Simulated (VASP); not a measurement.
# The band structure of 1T-ZrS₂ monolayer, by element

1T-ZrS₂ monolayer, with a = 3.674 Å in the plane. Calculated in VASP with the r²SCAN functional (a plane-wave cutoff of 350 eV and 9 × 9 × 1 k-points). The size of the dots shows how much of each state lies on each element, as shares of the weight projected on atoms.

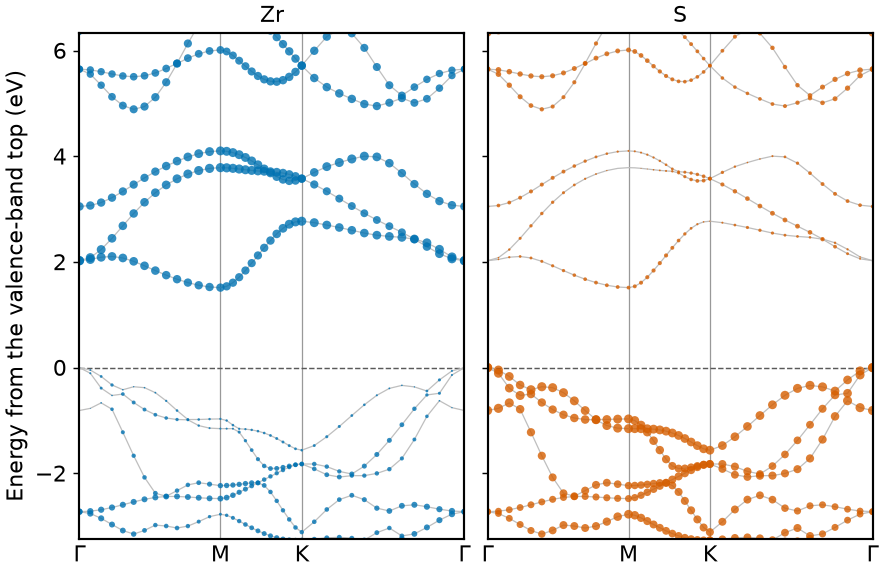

At the valence-band top, at Γ, 98 % of the weight lies on S and 2 % on Zr. At the conduction-band bottom, at M, 83 % of the weight lies on Zr and 17 % on S. Along this path the valence-band top lies at Γ and the conduction-band bottom at M. The gap between them is 1.51 eV and indirect; the smallest vertical gap is 2.02 eV, at Γ.

Cost of the run (VASP, SCF and bands, r2SCAN+rVV10, ZrS2, 3 atoms, k-mesh 9×9×1, cutoff 350 eV): 2.1 min of wall time on 4 MPI ranks of Intel Xeon Platinum 8259CL at 2.50GHz (Skylake/Cascade Lake), shared host.
